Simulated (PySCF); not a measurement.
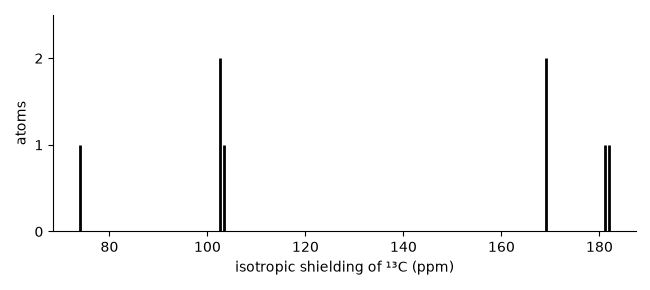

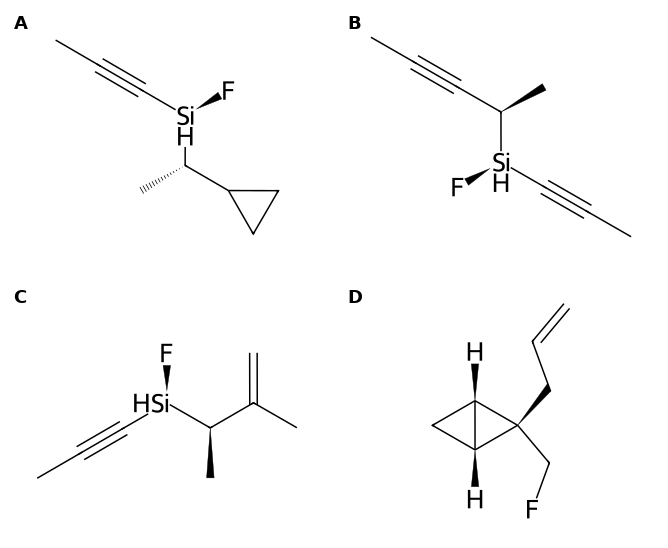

The sticks are computed shieldings of one of the molecules, for one fixed geometry (GFN2-xTB) with near-equal lines merged to their mean. Low shielding means a high chemical shift. Method: GIAO PBE0/pcSseg-1 NMR shielding, non-relativistic, gas phase (PySCF 2.14.0).

Question: Match the spectrum to a structure.

Answer: B, `CC#C[C@@H](C)[Si@H](F)C#CC`. Its 8 C atoms give lines at 73.9, 102.5 (2 atoms), 103.3, 169.1 (2 atoms), 181.2, 182.0 ppm.

The geometry is semi-empirical. Around Si such bond lengths and angles can be off by a tenth of an ångström or more and by several degrees, and values that hang on the shape move with them.

Time and hardware: 4 timed runs behind this (PBE0/pcSseg-1 NMR shielding; inputs of 20 to 23 atoms) needed 74 s to 1.9 min of wall time each, on one thread of Arm Neoverse N1. The hosts were shared, so the times are rough.
